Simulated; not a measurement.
# CsPbCl3 (model cell, started as cubic perovskite with Pb in the octahedra): from the cell to its phonons, part 2 of 2

Wanted: vibrations and spectra of CsPbCl3 (model cell, started as cubic perovskite with Pb in the octahedra); the cell is already relaxed. After the zone centre comes a 2×2×2 q mesh on a 10×10×10 k mesh.

DFT LDA, scalar-relativistic, plane waves, PAW; PAW set soft_1.

So far. Step 2 (Modes at Γ): Before it was imposed, the acoustic sum rule was missed by 1.5e-4 eV/Å² and the charge sum rule by 0.0018 e. Small misses are needed for a sound result but don't prove that mesh and cutoff are converged. The lowest optical mode is imaginary, 27.6i cm⁻¹, so the energy falls along it.

## (3) Phonons on a q mesh

Stability and thermal properties need the whole zone. Linear response on a 2×2×2 q mesh gives force constants as far as a supercell of that size would, and the tensors from the zone-centre run are typed in so that the long-range dipole term is interpolated apart.

Input file input.yaml:

```yaml
crystal:
  lattice:
    - [5.5203976441, 0.0, 0.0]
    - [0.0, 5.5203976441, 0.0]
    - [0.0, 0.0, 5.5203976441]
  atoms:
    - { symbol: Cs, position: [0.0, 0.0, 0.0] }
    - { symbol: Pb, position: [0.5, 0.5, 0.5] }
    - { symbol: Cl, position: [0.5, 0.5, 0.0] }
    - { symbol: Cl, position: [0.5, 0.0, 0.5] }
    - { symbol: Cl, position: [0.0, 0.5, 0.5] }
kpoints:
  mp_grid: { grid: [10, 10, 10] }
hamiltonian:
  xc: lda
  pseudopotentials: { kind: paw, paw: { folder: soft_1 }, xc_functional: pbe }
scf:
  occupations: { method: fixed }
output:
  eigenvalues: true
phonons:
  method: dfpt
  qmesh: [2, 2, 2]
  temperatures: { t_max: 1000, t_step: 50 }
  qpath:
    path:
      - [[0.0, 0.0, 0.0], [0.0, 0.5, 0.0], [0.5, 0.5, 0.0], [0.0, 0.0, 0.0], [0.5, 0.5, 0.5], [0.0, 0.5, 0.0]]
      - [[0.5, 0.5, 0.5], [0.5, 0.5, 0.0]]
    npoints: 10
  non_analytic_term:
    high_frequency_dielectric_tensor: [[4.3736, 0.0, 0.0], [0.0, 4.3736, 0.0], [0.0, 0.0, 4.3736]]
    born_effective_charges:
      - { species: Cs, tensor: [[1.3254, 0.0, 0.0], [0.0, 1.3254, 0.0], [0.0, 0.0, 1.3254]] }
      - { species: Pb, tensor: [[4.0189, 0.0, 0.0], [0.0, 4.0189, 0.0], [0.0, 0.0, 4.0189]] }
      - { species: Cl, tensor: [[-0.7096, 0.0, 0.0], [0.0, -0.7096, 0.0], [0.0, 0.0, -3.925]] }
      - { species: Cl, tensor: [[-0.7096, 0.0, 0.0], [0.0, -3.925, 0.0], [0.0, 0.0, -0.7096]] }
      - { species: Cl, tensor: [[-3.925, 0.0, 0.0], [0.0, -0.7096, 0.0], [0.0, 0.0, -0.7096]] }
    source: "zone-centre run at this cell"
```

Launch:

```console
$ dft run input.yaml --threads 4 --pin off --max-ram 16384MiB --backend cpu --events-out ev --progress --plain --runs-dir out
```

Numbers of over 12 decimals in the logs are rounded to 6 here.

Log:

```text
[...]
Crystal: 5 atoms, lattice volume = 168.233 Å³
Basis set: ecut = 420 eV, 3287 PW (Γ), exchange–correlation on 80×80×80 points (8 copies of the dense FFT grid, shifted against one another)
Bands: 27, of which v1, the nominal top of the filled ones, is band 22 counted from 1 (21 counted from 0)
Symmetry: 48 space group operations
k-points: 56 of 1000
[...]
SCF iter   1: F=—  HF=-20249.820572 eV  |F-HF|=—  |Δ(HF+E_count)|=         —  Δρ=2.44e-2  dr2=2.26e0  ethr=3.10e-3  ⟨swp⟩=5.0  Hψ=6399  notcnv=0  defer=93
[...]
SCF iter  10: F=-20248.676598 eV  HF=-20248.676598 eV  |F-HF|=0.00e0  |Δ(HF+E_count)|=  1.46e-10  Δρ=4.48e-8  dr2=7.21e-12  ethr=1.00e-12  ⟨swp⟩=15.8  Hψ=11068  notcnv=0
SCF 1 converged in 10 iterations: F = -20248.676598 eV  dr2 = 7.21e-12
[...]
NSCF: frozen V_eff on 56 k-points
[...]
DFPT response loops at q = (0, 0, 0) (fractional): preconditioner auto → Resta (q_TF=auto, 2.182 Å⁻¹)  ε∞=6.2 (no band partly filled); β = 1.00, the filter's whole step (`scf.mixing.beta` (0.50) is not read by the response loops at its default; to damp them type it under 1.00, their step now; it binds the ground state too); Broyden in place of MSR1
[...]
SCF converged after 10 iterations
Free energy (F): -20248.676598 eV
[...]
Internal energy: -20248.676598 eV  (E = F + TS)
E sigma→0 (E₀):  -20248.676598 eV
Fermi energy:    4.514441 eV
[...]
--- Band table (eV; the first three rows and the last of 56) ---
  k-point 0: bands = [... 18 lower, 1.5588, 1.6961, 1.6961, 1.6961, 7.2688, 8.2230, 8.2230, 9.2104, ... 1 higher]
  k-point 1: bands = [... 18 lower, 1.5479, 1.6837, 1.6837, 1.6928, 7.3772, 8.2979, 8.3036, 9.2468, ... 1 higher]
  k-point 2: bands = [... 18 lower, 1.5200, 1.6505, 1.6505, 1.7304, 7.6719, 8.5157, 8.5271, 9.3532, ... 1 higher]
  k-point 55: bands = [... 18 lower, 2.0438, 2.0438, 2.0438, 4.5144, 6.0530, 6.0530, 6.0530, 9.0629, ... 1 higher]
--- Phonons (Γ-DFPT): 4 representative perturbations + reference (Σ response iterations 13) ---
  ASR residual: 7.065e-5 → 0.000e0 eV/Å²; symmetrization residual: 2.738e-5 eV/Å²
  ASR residual per site (eV/Å²): 1.79e-5 3.73e-7 7.06e-5 7.06e-5 7.06e-5
[...]
--- Phonons (arbitrary-q DFPT): 4 irreducible q on the 2×2×2 mesh ---
  q = [0.0000, 0.0000, 0.0000] (star 1, of the zone-centre solve; hermiticity 1.65e-5, symmetrization 7.99e-12): -27.65 -27.65 -27.65 -18.72 -18.72 -18.72 -0.00 -0.00 0.00 44.08 44.08 44.08 163.53 163.53 163.53
  q = [0.0000, 0.0000, -0.5000] (star 3, 9 solved perturbations in 1674 linear systems a pass and spin channel, the states on 216 of 1000 k-point pairs; hermiticity 5.90e-6, symmetrization 3.75e-13): -17.58 -17.58 -13.54 -13.54 24.77 35.16 35.16 36.27 36.27 39.69 50.72 114.52 163.87 163.87 266.82
[...]
sum rule: each row above includes the acoustic sum rule's correction from the zone centre's row sums; it moved no ω² by more than (0.74 cm⁻¹)²
  mesh force constants: q→R imaginary residual 5.78e-18; ASR residual 7.065e-5 → 0.000e0 eV/Å²; symmetrization residual 5.329e-15 eV/Å²
  interpolated dispersion: 63 rows × 15 modes
  density of states and harmonic sums: on the 12×12×12 q-mesh, interpolated from the force constants of a 2×2×2 supercell (with the dipole–dipole term of supplied tensors)
  largest difference from the sums on the solved wave vectors: F 1.07e-1 eV, S 1.37e-4 and C_V 2.99e-5 eV/K
  zero-point energy: 0.066997 eV/cell   skipped modes (ω ≤ 0): 361, of them read as no rigid motion or as one in doubt: 358 (4.151e0 modes/cell left out, lowest -55.78 cm⁻¹)   left out of the sums: 2.77e-1 of the cell's modes: C_V's classical limit lies that fraction below 3 k_B per atom; for a crystal, a wire or a layer, F and S can be off by more, and a phonons.interpolated_qmesh denser along its periods is the remedy for the sampling
```

Run time: 7.9 min. Hardware: 4 threads of Intel Xeon Platinum 8259CL at 2.50GHz (Skylake/Cascade Lake), shared host; peak memory 2.5 GiB.

Numbers from this step:

```
sum-rule residual before enforcement                    : 7.06e-5 eV/Å²
lowest frequency on the path                            : -55.78 cm⁻¹
highest frequency on the path or at a solved wavevector : 279.8 cm⁻¹
lowest mode on the q mesh (acoustic modes at Γ apart)   : -55.78 cm⁻¹
```

Frequencies (cm⁻¹) solved at each irreducible wavevector; negative means imaginary. Frequencies by wavevector, by row:

| q in reciprocal lattice units | star | mode 1 | mode 2 | mode 3 | mode 4 | mode 13 | mode 14 | mode 15 |
| --- | --- | --- | --- | --- | --- | --- | --- | --- |
| 0 0 0 | 1 | -27.6 | -27.6 | -27.6 | -18.7 | 163.5 | 163.5 | 163.5 |
| 0 0 -0.5 | 3 | -17.6 | -17.6 | -13.5 | -13.5 | 163.9 | 163.9 | 266.8 |
| 0 -0.5 -0.5 | 3 | -55.3 | -27.5 | -27.5 | 8 | 164 | 244.4 | 274.5 |
| -0.5 -0.5 -0.5 | 1 | -55.8 | -55.8 | -55.8 | -14.9 | 244.2 | 244.2 | 279.8 |

Interpolated from a 2×2×2 q mesh, with the LO-TO term (at Γ the limit along the path; where Γ stands inside the path, tables give the limit on arrival). The phonon branches at the labelled points (cm⁻¹):

| point | branch 1 | branch 2 | branch 3 | branch 4 | branch 12 | branch 13 | branch 14 | branch 15 |
| --- | --- | --- | --- | --- | --- | --- | --- | --- |
| Γ | -28 | -28 | -19 | -19 | 46 | 164 | 164 | 250 |
| X | -18 | -18 | -14 | -14 | 114 | 164 | 164 | 267 |
| M | -55 | -28 | -28 | 8 | 108 | 164 | 244 | 274 |
| Γ | -28 | -28 | -19 | -19 | 46 | 164 | 164 | 250 |
| R | -56 | -56 | -56 | -15 | 105 | 244 | 244 | 280 |
| X | -18 | -18 | -14 | -14 | 114 | 164 | 164 | 267 |
| jump to R | -56 | -56 | -56 | -15 | 105 | 244 | 244 | 280 |
| M | -55 | -28 | -28 | 8 | 108 | 164 | 244 | 274 |

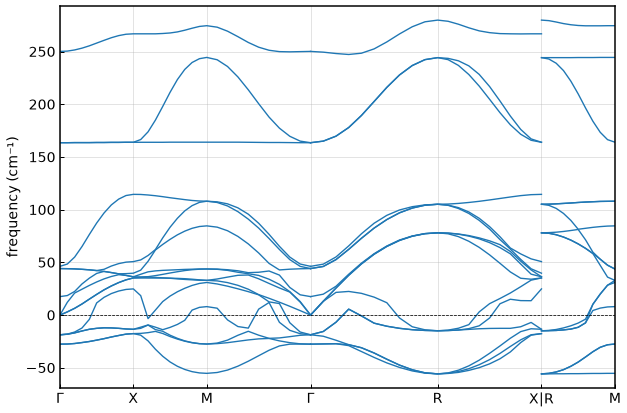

Phonon branches along the path.

The phonon density of states has structure finer than the step of the table below, so its rows give means over 20 cm⁻¹, whole bins alone (the curve runs from -57.5 to 282 cm⁻¹). Peaks (cm⁻¹: height): -22.5: 0.118, -12.5: 0.135, 22.5: 0.0848, 47.5: 0.108, 107.5: 0.0880, 167.5: 0.0710, 267.5: 0.0639.

Tetrahedra on a 12×12×12 mesh, mean over bins of 5 cm-1. Interpolated from a 2×2×2 q mesh. Phonon density of states against wavenumber; means over each step:

| wavenumber (cm⁻¹) | phonon density of states (1/cm⁻¹/cell) |
| --- | --- |
| -40 | 0.0654 |
| -20 | 0.0977 |
| 0 | 0.0555 |
| 20 | 0.0705 |
| 40 | 0.0874 |
| 60 | 0.0873 |
| 80 | 0.0577 |
| 100 | 0.0546 |
| 120 | 0.00893 |
| 140 | 0 |
| 160 | 0.0211 |
| 180 | 0.0298 |
| 200 | 0.0191 |
| 220 | 0.0173 |
| 240 | 0.0154 |
| 260 | 0.0371 |

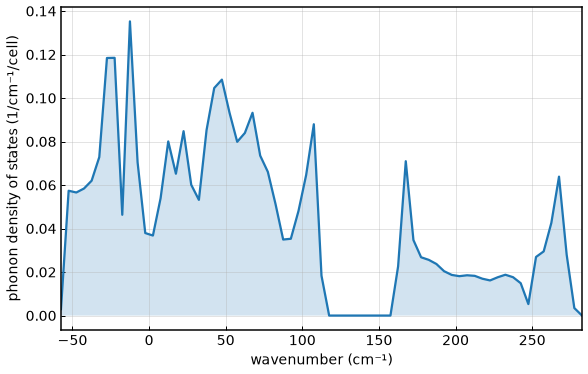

Phonon density of states, plotted against wavenumber.

The partial phonon density of states has structure finer than the step of the table below, so its rows give means over 25 cm⁻¹, whole bins alone (the curve runs from -65.2 to 297 cm⁻¹). Peaks (cm⁻¹: height): Cl -44.7: 0.0609, -35.6: 0.0733, -24.2: 0.0819, 53.2: 0.0756, 71.4: 0.0619, 171.6: 0.0643, 267.2: 0.0555; Cs -24.2: 0.0502, -10.6: 0.0942, 23.6: 0.0422; Pb 50.9: 0.0370, 69.1: 0.0604, 87.3: 0.0588, 105.6: 0.0698.

Phonopy on the run's constants, 11x11x11 mesh, Gaussian sigma 2.6 cm-1. Interpolated from a 2×2×2 q mesh. Table of partial phonon density of states by wavenumber; means over each step; values in 1/cm⁻¹/cell:

| wavenumber (cm⁻¹) | Cl | Cs | Pb |
| --- | --- | --- | --- |
| -50 | 0.0408 | 7.0e-4 | 3.9e-5 |
| -25 | 0.0560 | 0.0341 | 6.1e-4 |
| 0 | 0.0203 | 0.0394 | 0.00203 |
| 25 | 0.0311 | 0.0288 | 0.0111 |
| 50 | 0.0529 | 0.0126 | 0.0244 |
| 75 | 0.0392 | 0.00299 | 0.0273 |
| 100 | 0.00594 | 0.00122 | 0.0460 |
| 125 | 3.7e-4 | 3.8e-5 | 0.00227 |
| 150 | 0.00300 | 0 | 4.8e-4 |
| 175 | 0.0286 | 5.5e-6 | 0.00349 |
| 200 | 0.0192 | 6.4e-6 | 8.9e-4 |
| 225 | 0.0192 | 1.8e-6 | 2.2e-4 |
| 250 | 0.0208 | 5.6e-5 | 9.7e-4 |
| 275 | 0.0227 | 1.7e-5 | 2.8e-4 |

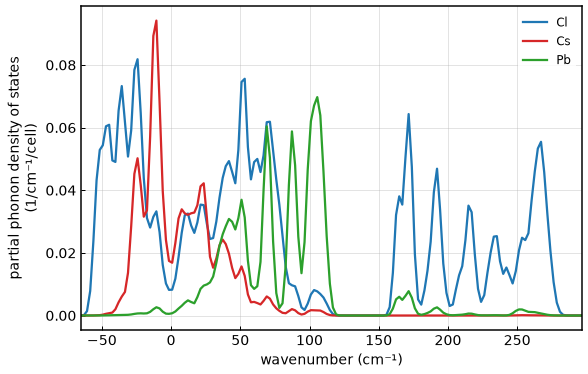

Partial phonon density of states against wavenumber.

Symmetry leaves 4 wavevectors to solve. The lowest mode among them, the acoustic zeros apart, lies at q = (-0.5, -0.5, -0.5) and is imaginary, 55.8i cm⁻¹, so the energy falls along it.

## (4) What came out

```
space group (within 0.01 Å)                             : Pm-3m
volume per atom                                         : 33.6 Å³
gap on the k-mesh                                       : 1.54 eV
highest optical mode at the zone centre (no LO-TO term) : 164 cm⁻¹
top of the zone-centre spectrum with the field          : 250 cm⁻¹
lowest optical zone-centre mode                         : -27.6 cm⁻¹
mean high-frequency dielectric constant                 : 4.37
largest Born charge (third of the trace)                : 4.02 e
lowest mode on the q mesh (acoustic modes at Γ apart)   : -55.8 cm⁻¹
highest frequency on the path or at a solved wavevector : 280 cm⁻¹
imaginary modes on the 2×2×2 q mesh                     : yes
```

**Reading.** Modes are clearly imaginary (beyond 10i cm⁻¹) at 4 of the 4 irreducible wavevectors, most at q = (-0.5, -0.5, -0.5) (55.8i cm⁻¹), so this structure is not a minimum of the energy. Without the field, the optical modes at Γ span -28 to 164 cm⁻¹ (negative means imaginary). The highest mode in this list at Γ, 163.5 cm⁻¹, is mostly motion of Cl (86 % of the kinetic energy). With the macroscopic field of the longitudinal modes the top of the zone-centre spectrum lies at 250 cm⁻¹, against 164 cm⁻¹ without it. Among the real modes, the strongest infrared line is at 164 cm⁻¹. Spin-orbit coupling is left out, which can matter for the heavy elements here. The PAW files were made for PBE and serve the other functionals too. The starting cell was built on a prototype and not taken from a measurement, so the phase need not exist. These are harmonic frequencies at zero temperature: anharmonic shifts, linewidths and thermal expansion are left out.

[Logs are printed without paths, hosts, clocks, repeated set-up lines and the standing remarks that a program may print on its own settings, such as how far it seeks lower states.]

[Hosts, paths, dates, database ids (printed as entryN), source tags and the programs' standing remarks are cut or masked in the printed files.]
